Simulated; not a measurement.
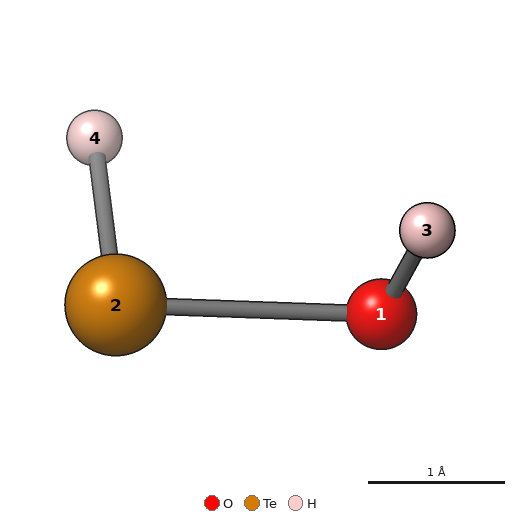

Orthographic view. Depth is shown by fading: the farther an atom, the more it takes the colour of the background. The geometry was computed by an optimisation with PBE0-D4/def2-TZVP. No frequency run is at hand to confirm it as a minimum.

Write a Z-matrix (Å, degrees) in the order of the atom numbers, with these reference atoms: 2 to 1; 3 to 1, 2; 4 to 2, 1, 3.

```
O  
Te   1   1.963
H    1   0.962   2   107.8
H    2   1.667   1    95.5   3    88.8
```

The PBE0-D4/def2-TZVP run behind this (4 atoms in its input) needed 5.5 s of wall time on 2 threads of Intel Xeon 6975P-C. The host was shared, so the time is rough. The program was a development build.
